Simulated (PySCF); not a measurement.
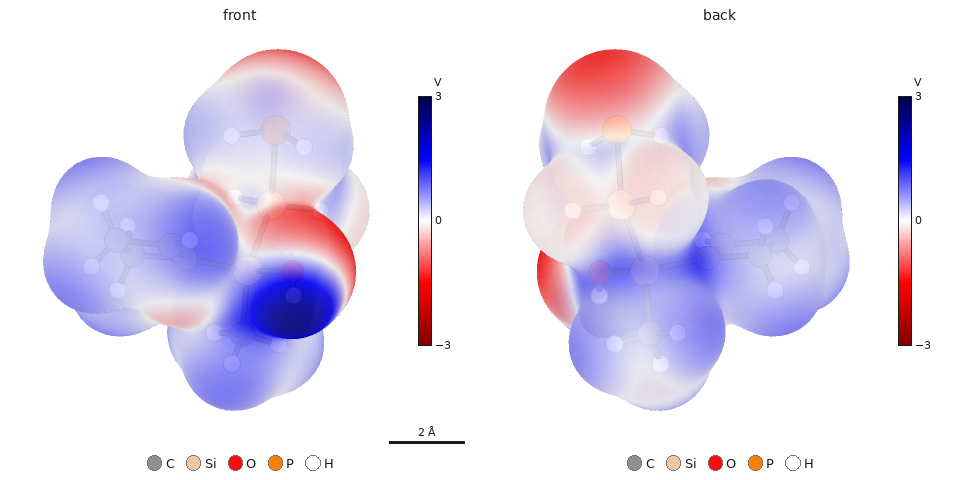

Figure 1: C5H13OPSi2. The molecular electrostatic potential painted on the density surface at 0.002 e/bohr³, seen from the front and from behind; the colour scale runs from red (negative) to blue (positive).

Geometry: GFN2-xTB.

Method: PBE0/pcSseg-1, SCF density, gas phase, non-relativistic in PySCF.

```xyz
22

C    -0.8227   -2.5325   -0.0849
Si   -0.8400   -0.6497   -0.4018
O    -1.4543   -0.3197   -1.8843
Si   -2.2615    0.5362    1.0068
P    -2.2624    2.7562    0.6824
C     0.9350   -0.0344   -0.2841
C     1.7485    0.7066   -1.0500
C     2.8752    0.7313   -0.0625
C     1.9503   -0.1230    0.8375
H    -0.1611   -3.0538   -0.7725
H    -1.8167   -2.9541   -0.2026
H    -0.4892   -2.7573    0.9224
H    -1.0791   -0.6787   -2.6848
H    -3.6806    0.1559    0.9491
H    -1.8660    0.3783    2.4171
H    -0.8868    2.8602    0.5591
H    -2.4298    2.6759   -0.6883
H     1.6536    1.1433   -2.0288
H     3.7933    0.2395   -0.3829
H     3.1217    1.7153    0.3359
H     2.3136   -1.1273    1.0470
H     1.6486    0.3513    1.7694
```

**Describe the electrostatic potential map.**

The most negative region (about −1.3 V) lies over O3, the most positive (about +2.4 V) over H13. O3 is a likely acceptor of a hydrogen bond.

**How polar is the molecule by this calculation?**

Its dipole moment is 3.31 D.

Cost: the PBE0/pcSseg-1 NMR shielding run behind this (22 atoms in its input) took 3.6 min of wall time on one thread of Intel Xeon at 2.5 GHz, with a peak memory of 1.1 GiB. The host was shared with other jobs.
